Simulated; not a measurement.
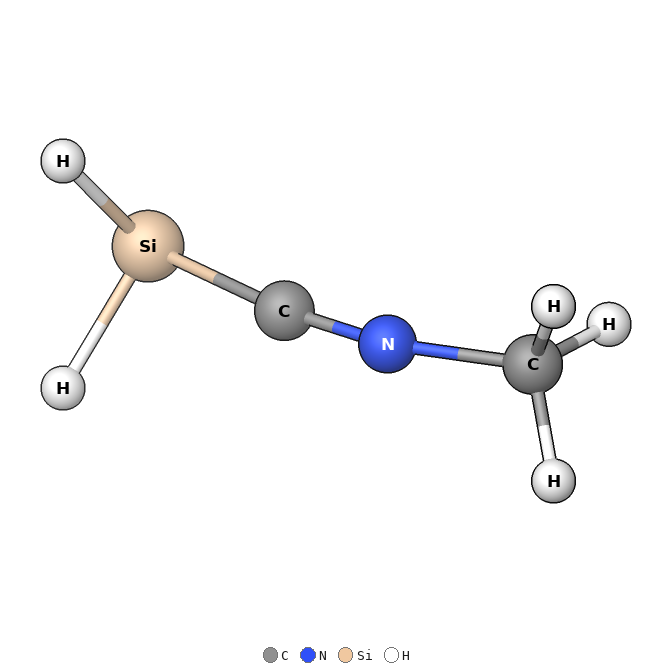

The geometry was computed by an optimisation with PBE-D4/def2-SVP. No frequency run is at hand to confirm it as a minimum. Properties computed with RKS PBE-D4/def2-SVP.

Computed properties:

The species is C₂H₅NSi.
- dipole moment: 5.10 D
- dispersion correction: −15.1 kJ/mol

Run time: the run behind this (9 atoms in its input) took 22 s of wall time on 2 threads of Arm Neoverse V1. The host was shared, and the program was a development build.
